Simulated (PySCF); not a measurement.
# [Pb2F]+: structure of the singlet

The task is one start of a wider search on [Pb2F]+: the singlet, from a PBE minimum start. It is relaxed, tested by its Hessian and followed downhill if it is a saddle.

Program: PySCF 2.14.0. Level of theory: PBE, basis F def2-SVP, Pb def2-SVP with ECP60, scalar-relativistic core potentials, no spin–orbit coupling, density fitting. These are calculated values, not measurements.

## (1) The starting structure

3 atoms, charge 1, spin multiplicity 1.

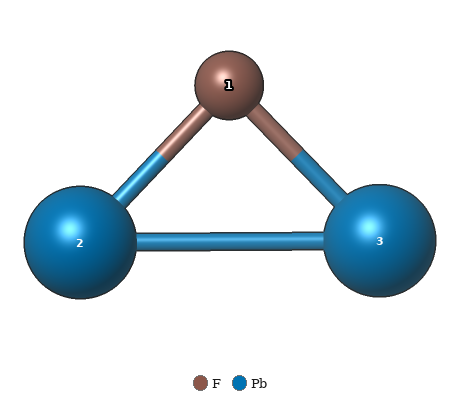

The starting geometry (fluorine brown, lead blue); atoms are numbered from 1 in the order of the file.

```xyz
3
charge 1 multiplicity 1
F     0.0000    0.0000   -1.5718
Pb    1.5754    0.0000    0.0733
Pb   -1.5754    0.0000    0.0733
```

## (2) Finding the electronic state

The steps below are one call of a driver around PySCF. For each, scf.py gives the equivalent set-up of the SCF; relaxations use the driver's own optimiser. After this first run the driver tries any further starts and a stability analysis.

Input file scf.py:

```python
from pyscf import gto, scf, dft
mol = gto.M(atom='''
F      0.000000    -0.000000    -1.571794
Pb     1.575442    -0.000000     0.073251
Pb    -1.575442     0.000000     0.073251''',
    basis={'F': 'def2-SVP', 'Pb': 'def2-SVP'},
    ecp={'Pb': 'def2-SVP'},
    charge=1, spin=0)
mf = dft.RKS(mol, xc='PBE')
mf.grids.atom_grid = (50, 194)
aux = {'F': 'def2-universal-JKFIT', 'Pb': 'def2-universal-JKFIT'}
mf = mf.density_fit(auxbasis=aux)
mf.conv_tol = 1e-08
mf.diis_space = 10
mf.max_cycle = 60
mf.init_guess = 'minao'
mf.verbose = 4
mf.kernel()
```

Command:

```
> OMP_NUM_THREADS=2 python axn.py task.json out
```

Log:

```text
init E= -437.896198203054
  HOMO = -1.00790368260193  LUMO = -0.950904535457884  gap/eV = 1.55103
cycle= 1 E= -484.34759654253  delta_E= -46.5  |g|= 2.16  |ddm|= 18.8
  HOMO = -0.210384197304096  LUMO = -0.208396141208888  gap/eV = 0.05410
cycle= 2 E= -484.592406231118  delta_E= -0.245  |g|= 1.79  |ddm|= 7.87
  HOMO = -0.354806349667227  LUMO = -0.341623717965015  gap/eV = 0.35872
cycle= 3 E= -485.277067226657  delta_E= -0.685  |g|= 0.169  |ddm|= 3.11
  HOMO = -0.329807989940389  LUMO = -0.317817946559176  gap/eV = 0.32627
cycle= 4 E= -485.284998737598  delta_E= -0.00793  |g|= 0.0931  |ddm|= 0.46
  HOMO = -0.332153320919628  LUMO = -0.319243717748653  gap/eV = 0.35129
cycle= 5 E= -485.285853575945  delta_E= -0.000855  |g|= 0.0691  |ddm|= 0.104
  HOMO = -0.333424503196896  LUMO = -0.320791015233441  gap/eV = 0.34377
cycle= 6 E= -485.286889896368  delta_E= -0.00104  |g|= 0.00462  |ddm|= 0.0604
  HOMO = -0.334070007474968  LUMO = -0.32132044485457  gap/eV = 0.34693
cycle= 7 E= -485.286895760837  delta_E= -5.86e-06  |g|= 0.00113  |ddm|= 0.00975
  HOMO = -0.334054077084148  LUMO = -0.321311998842773  gap/eV = 0.34673
cycle= 8 E= -485.286896265327  delta_E= -5.04e-07  |g|= 5.62e-05  |ddm|= 0.00195
  HOMO = -0.334048136334177  LUMO = -0.321308058896972  gap/eV = 0.34668
cycle= 9 E= -485.286896266096  delta_E= -7.69e-10  |g|= 3.79e-06  |ddm|= 8.64e-05
  HOMO = -0.334048826658806  LUMO = -0.321308700471879  gap/eV = 0.34668
Extra cycle  E= -485.286896266088  delta_E= 7.96e-12  |g|= 7.68e-06  |ddm|= 1.81e-05
converged SCF energy = -485.286896266088
```

This step, with its further starts and checks, ran for 4 s (2 threads of Arm Neoverse N1, shared host).

The test of internal stability found no lower closed-shell solution.

## (3) PBE minimum start, singlet: relaxation

The program finds C2v symmetry in the start, which this walk keeps. The walk stops when the largest gradient is under 0.0003 Eh/bohr and the energy has settled too.

scf.py: that of step 2 with these lines changed.

```diff
@@ -3,3 +3,3 @@
-F      0.000000    -0.000000    -1.571794
-Pb     1.575442    -0.000000     0.073251
-Pb    -1.575442     0.000000     0.073251''',
+F      0.000000     0.000000    -1.573191
+Pb     1.575442     0.000000     0.071854
+Pb    -1.575442     0.000000     0.071854''',
@@ -16 +15,0 @@
-mf.init_guess = 'minao'
```

Steps of the walk:

```
step  energy (Eh)  change (kJ/mol)  largest symmetric gradient (Eh/bohr)
   0  -485.286896             0.00                               0.00083
   1  -485.286902            -0.02                               0.00019
   2  -485.286903            -0.02                               0.00002
```

The walk took 6.4 s.

End point (C2v, 2 steps, 0.0 kJ/mol gained): F–Pb 2.275 Å (×2), Pb–Pb 3.152 Å; F–Pb–Pb 46.1° (×2), Pb–F–Pb 87.7°.

## (4) Hessian and properties

The point is checked on the finer grid, and tightened if its gradient asks for it. The Hessian and the dipole derivatives come from central differences of analytic gradients, with steps of 0.02 bohr.

scf.py: that of step 3 with these lines changed.

```diff
@@ -3,3 +3,3 @@
-F      0.000000     0.000000    -1.573191
-Pb     1.575442     0.000000     0.071854
-Pb    -1.575442     0.000000     0.071854''',
+F      0.000000     0.000000    -1.571771
+Pb     1.575433     0.000000     0.073270
+Pb    -1.575433     0.000000     0.073270''',
@@ -10 +10 @@
-mf.grids.atom_grid = (50, 194)
+mf.grids.atom_grid = (75, 302)
@@ -13 +13 @@
-mf.conv_tol = 1e-08
+mf.conv_tol = 1e-10
```

The driver hands on the density of the step before, so the log starts near convergence.

Log of the central SCF (cycles and frontier levels):

```text
init E= -485.286481818596
  HOMO = -0.334037571602444  LUMO = -0.321318784306804  gap/eV = 0.34610
cycle= 1 E= -485.286481818588  delta_E= 8.64e-12  |g|= 7.14e-06  |ddm|= 7.38e-06
  HOMO = -0.334037602036106  LUMO = -0.321318979814538  gap/eV = 0.34609
Extra cycle  E= -485.286481818477  delta_E= 1.1e-10  |g|= 2.45e-05  |ddm|= 2.28e-05
converged SCF energy = -485.286481818477
```

The whole step took 28 s.

Geometry: C2v; F–Pb 2.278 Å (×2), Pb–Pb 3.151 Å; F–Pb–Pb 46.2° (×2), Pb–F–Pb 87.5°.

Harmonic modes (main isotopes):

```csv
symmetry,ω (cm⁻¹),IR (km/mol)
a1,113,0.8
b2,286,8.3
a1,398,32.0
```

Every mode is real; the point is a minimum.

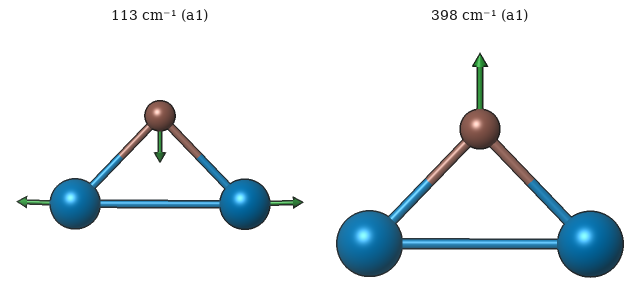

How the atoms move in 2 of the modes.

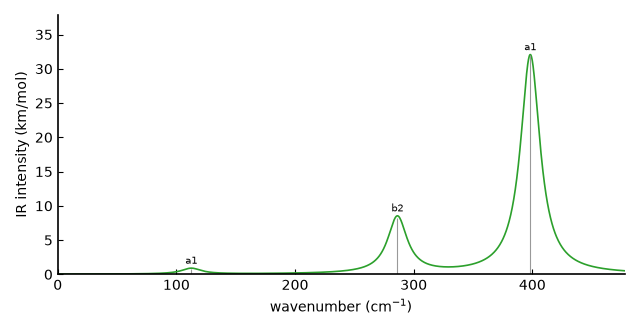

The harmonic infrared spectrum (widths in cm⁻¹). Lines are broadened to a width of 20 cm⁻¹ (Lorentzian).

Constants and moments:

```
Dipole moment about the centre of mass                          : 2.18 D
Highest occupied level                                          : -9.09 eV
Lowest empty level                                              : -8.74 eV
Rotational constants                                            : 0.3429, 0.01633, 0.01559 cm⁻¹
Zero-point energy                                               : 4.8 kJ/mol
Principal polarisabilities                                      : 39.2, 47.6, 153.8 bohr³
Principal traceless quadrupole moments about the centre of mass : -13.87, -0.83, 14.71 D Å
Entropy at 298.15 K and 1 bar                                   : 325.3 J/(mol K)
Heat capacity Cp at 298.15 K                                    : 54.6 J/(mol K)
Enthalpy at 298.15 K above 0 K                                  : 13.75 kJ/mol
Rotational symmetry number                                      : 2
```

Charges (e) and bond orders:

```csv
atom,Mulliken,Löwdin,polar tensor,Mayer order to F1
F1,-0.36,-0.23,-0.44,–
"Pb2,3",0.68,0.62,0.72,0.55
```

Mulliken populations on F1: s 3.96, p 5.40, d 0.00.

## (5) A spin-polarised start

A stability analysis found the closed shell of the lowest minimum unstable towards spin polarisation, so the unrestricted solution is followed.

The program finds C2v symmetry in the start, which may break. Threshold on the gradient: 0.0003 Eh/bohr, with a further test on the energy change.

scf.py: that of step 4 with these lines changed.

```diff
@@ -3,3 +3,3 @@
-F      0.000000     0.000000    -1.571771
-Pb     1.575433     0.000000     0.073270
-Pb    -1.575433     0.000000     0.073270''',
+F      0.000000     0.000000    -1.573187
+Pb     1.575433     0.000000     0.071854
+Pb    -1.575433     0.000000     0.071854''',
@@ -9,2 +9,2 @@
-mf = dft.RKS(mol, xc='PBE')
-mf.grids.atom_grid = (75, 302)
+mf = dft.UKS(mol, xc='PBE')
+mf.grids.atom_grid = (50, 194)
@@ -13 +13 @@
-mf.conv_tol = 1e-10
+mf.conv_tol = 1e-08
```

The optimiser's trace:

```
step  energy (Eh)  change (kJ/mol)  largest gradient (Eh/bohr)
   0  -485.287762             0.00                     0.00115
   1  -485.287772            -0.03                     0.00026
   2  -485.287774            -0.03                     0.00002
```

The walk took 7.6 s.

Geometry (Å) and forces (eV/Å) at some steps:

```
step 0
F    0.000   0.000  -1.573   0.000   0.000   0.059
Pb   1.575   0.000   0.072  -0.030   0.000  -0.030
Pb  -1.575   0.000   0.072   0.030   0.000  -0.030
step 1
F    0.000   0.000  -1.570   0.000   0.000   0.013
Pb   1.575   0.000   0.070  -0.009   0.000  -0.007
Pb  -1.575   0.000   0.070   0.009   0.000  -0.007
step 2
F    0.000   0.000  -1.570   0.000   0.000   0.000
Pb   1.575   0.000   0.070  -0.001   0.000   0.000
Pb  -1.575   0.000   0.070   0.001   0.000   0.000
```

It settles in C2v symmetry, 0.0 kJ/mol below the start, after 2 steps: F–Pb 2.273 Å (×2), Pb–Pb 3.150 Å; F–Pb–Pb 46.2° (×2), Pb–F–Pb 87.7°.

## (6) Vibrations and properties at this point

As before: finer grid, then central differences.

scf.py: that of step 5 with these lines changed.

```diff
@@ -3,3 +3,3 @@
-F      0.000000     0.000000    -1.573187
-Pb     1.575433     0.000000     0.071854
-Pb    -1.575433     0.000000     0.071854''',
+F     -0.000000    -0.000000    -1.571454
+Pb     1.573808     0.000000     0.073376
+Pb    -1.573808    -0.000000     0.073377''',
@@ -10 +10 @@
-mf.grids.atom_grid = (50, 194)
+mf.grids.atom_grid = (75, 302)
@@ -13 +13 @@
-mf.conv_tol = 1e-08
+mf.conv_tol = 1e-10
```

Log of the central SCF (cycles and frontier levels):

```text
init E= -485.287354160283
[... the frontier-level lines of each cycle are left out ...]
cycle= 1 E= -485.28735416007  delta_E= 2.13e-10  |g|= 1.36e-05  |ddm|= 4.43e-05
cycle= 2 E= -485.287354158132  delta_E= 1.94e-09  |g|= 4.15e-05  |ddm|= 0.000133
cycle= 3 E= -485.287354160309  delta_E= -2.18e-09  |g|= 1.28e-06  |ddm|= 9.88e-05
cycle= 4 E= -485.287354160309  delta_E= 2.27e-13  |g|= 1.61e-07  |ddm|= 1.5e-06
Extra cycle  E= -485.28735416031  delta_E= -4.55e-13  |g|= 5.24e-07  |ddm|= 6.79e-07
converged SCF energy = -485.28735416031  <S^2> = 0.38710067  2S+1 = 1.5963717
```

The whole step ran for 40 s (2 threads of Arm Neoverse N1, shared host).

Geometry: C2v; F–Pb 2.276 Å (×2), Pb–Pb 3.148 Å; F–Pb–Pb 46.3° (×2), Pb–F–Pb 87.5°.

Harmonic modes (main isotopes):

| ω (cm⁻¹) | IR (km/mol) |
| --- | --- |
| 108 | 0.7 |
| 278 | 3.0 |
| 399 | 32.0 |

Every mode is real; the point is a minimum.

Here the density breaks the symmetry of the frame, and no labels are given.

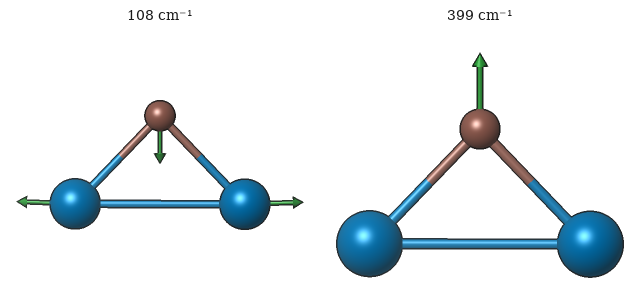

Displacements of 2 of the modes, as arrows (one member where a mode is degenerate).

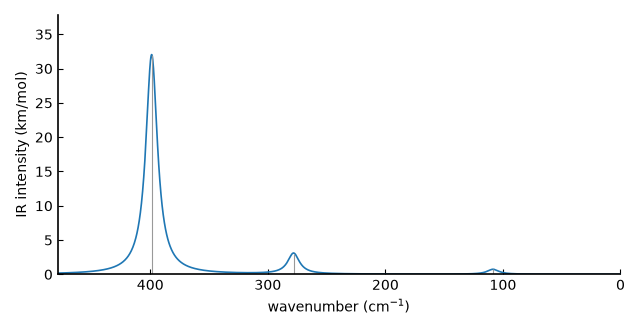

The harmonic infrared spectrum (widths in cm⁻¹). Lines are broadened to a width of 12 cm⁻¹ (Lorentzian).

Properties at this point:

```yaml
Dipole_moment_about_the_centre_of_mass: 2.15 D
Highest_occupied_level: -9.23 eV
Lowest_empty_level: -8.67 eV
Rotational_constants: 0.343, 0.01636, 0.01562 cm⁻¹
Zero-point_energy: 4.7 kJ/mol
Principal_polarisabilities: 40.6, 47.3, 160.1 bohr³
Principal_traceless_quadrupole_moments_about_the_centre_of_mass: -13.42, -2.79, 16.21 D Å
Entropy_at_298.15_K_and_1_bar: 325.8 J/(mol K)
Heat_capacity_Cp_at_298.15_K: 54.7 J/(mol K)
Enthalpy_at_298.15_K_above_0_K: 13.79 kJ/mol
Rotational_symmetry_number: 2
Spin_squared_⟨S²⟩: 0.387
```

Populations by atom (charges in e):

| atom | Mulliken | Löwdin | polar tensor | spin (Mulliken) | Mayer order to F1 |
| --- | --- | --- | --- | --- | --- |
| F1 | -0.36 | -0.24 | -0.39 | 0.00 | – |
| Pb2,3 | 0.68 | 0.62 | 0.69 | 0.00 | 0.55 |

Mulliken populations on F1: s 3.96, p 5.40, d 0.00.

## (7) All stationary points

| spin | group | bonds | imaginary modes (cm⁻¹) | ΔE (kJ/mol) | with zero-point energy |
| --- | --- | --- | --- | --- | --- |
| broken-symmetry (Ms = 0) | C2v (density of lower symmetry) | F–Pb 2.276 Å (×2), Pb–Pb 3.148 Å | none | 0.0 | 0.0 |
| singlet | C2v | F–Pb 2.278 Å (×2), Pb–Pb 3.151 Å | none | 2.3 | 2.4 |

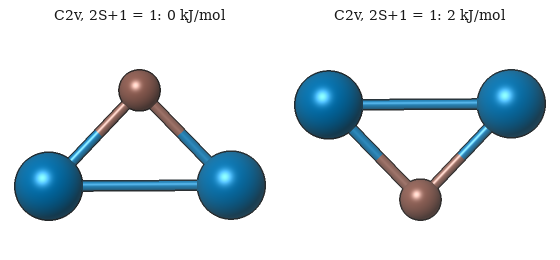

The points, lowest first (fluorine brown, lead blue).

## (8) Results

| quantity | value |
| --- | --- |
| minimum | broken-symmetry (Ms = 0), C2v |
| geometry | F–Pb 2.276 Å (×2), Pb–Pb 3.148 Å; F–Pb–Pb 46.3° (×2), Pb–F–Pb 87.5° |
| wavenumbers (cm⁻¹) | 108, 278, 399 |
| dipole moment (centre of mass) | 2.15 D |
| highest occupied, lowest empty level (either spin) | -9.23, -8.67 eV |
| polar-tensor charge of F1 | -0.39 e |
| zero-point energy | 4.7 kJ/mol |
| entropy at 298.15 K | 325.8 J/(mol K) |
| ⟨S²⟩ | 0.387 |

In words: The molecule stays C2v, as typed, and the end point is a minimum. The determinant is spin-contaminated (⟨S²⟩ = 0.39 against 0.00), so it is no pure spin state. In the infrared the band at 399 cm⁻¹ leads. Only this shape and spin were tried, so other structures or states may lie lower. The determinant is spin-contaminated (⟨S²⟩ = 0.39, pure value 0.00). The SCF density has lower symmetry than the nuclear frame. Spin–orbit coupling, left out here, can matter for elements this heavy.

The search up to here took 90 s.
